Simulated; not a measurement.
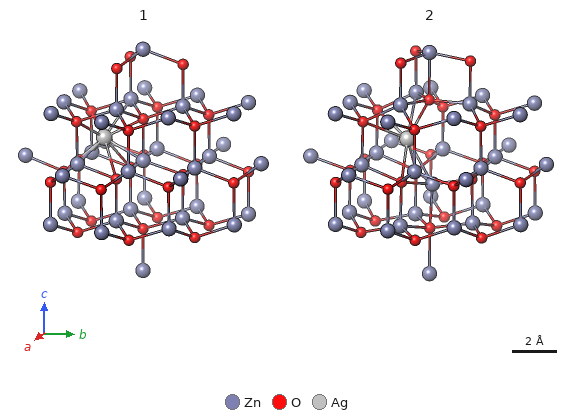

Two geometries of a defect cell of composition Zn$_{48}$O$_{48}$Ag, drawn at one scale. One is the start of a relaxation, the other its converged end. Style: ball-and-stick. Shown: the atoms within 5.8 Å of the atom that moves most (axes of the cell of the calculation (origin shifted)), slightly off an axis.

Method: DFT, PBEsol, PAW, plane waves. (plane-wave cutoff 420 eV; k-point mesh 1 × 1 × 1; mesh shifted by (0.25, 0.25, 0.25); collinear spin; atoms relaxed in a fixed cell; force threshold 0.03 eV/Å; at most 80 steps)

Which geometry has the lower energy?

Structure 2 is the relaxed one. The energy falls by 4.468 eV per cell of the calculation in 12 geometry steps. Largest force component: 5.4 eV/Å at the start, 0.0064 eV/Å at the end. The forces were under the threshold at step 4, but the run went on from there. The atom that moves furthest is a Zn atom (1.12 Å roughly along −c). Largest moves by element: Zn 1.12 Å, O 0.90 Å, Ag 0.83 Å. The cell stays as it was. Some distances before and after: O–Zn 1.959 → 3.966 Å, O–Zn 3.227 → 2.077 Å, O–Zn 3.281 → 2.236 Å, Ag–Zn 2.492 → 3.167 Å. New bonds form, among them: O–Zn (3.23 → 2.08 Å), O–Zn (3.28 → 2.24 Å). Among the angles between lasting bonds that change: O–Zn–Ag 169.0° → 110.5°, Zn–O–Ag 172.3° → 115.1°, Zn–O–Zn 109.1° → 82.9°. The program noted that the starting moments weren't kept. The run may lie on a higher electronic state than the lowest, so the end point isn't shown to be the ground-state structure.

Timing: the PBEsol relaxation behind this (97 atoms in its input) took 19 s of wall time on one NVIDIA GB200 GPU, with 8 threads of Arm Neoverse V2. The command was `dft run in.yaml --threads 8 --pin off --max-ram 118750MiB --runs-dir r --events-out ev --progress --plain --backend cuda --devices 0, --max-vram 170GiB`. The host was shared with other jobs. The program was a development build.
